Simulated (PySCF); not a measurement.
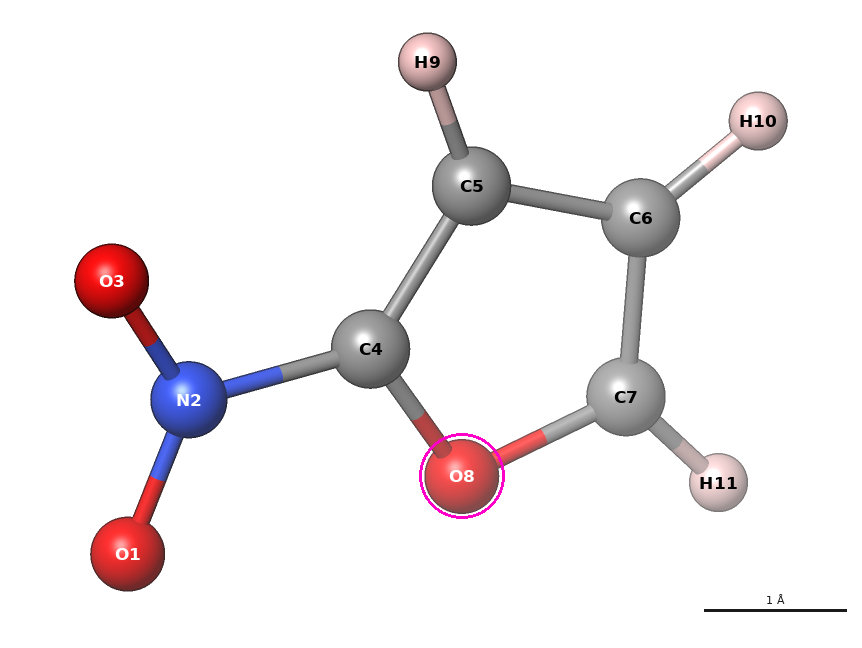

Orthographic view. Distant atoms are faded towards the background colour. The geometry was computed by an optimisation with PBE0-D3(BJ)/def2-SVP. No frequency run is at hand to confirm it as a minimum.

Q: Name the neighbours of the circled atom.

A: The circled atom is O8; it is bonded to C4, C7.

Q: Which atom is nearest the viewer?

A: O3, 1.4 Å in front of the mean position.

Q: Which atom is farthest from the viewer?

A: H11, 1.5 Å behind the mean position.

Q: What is the shortest path along bonds from the circled atom to O1?

A: O8–C4–N2–O1, 3 bonds; through space the two are 2.62 Å apart.

The PBE0-D3(BJ)/def2-SVP geometry optimisation behind this (11 atoms in its input) took 55 s of wall time on one thread of Arm Neoverse V2, with a peak memory of 0.49 GiB. The host was shared with other jobs, which can slow a run.
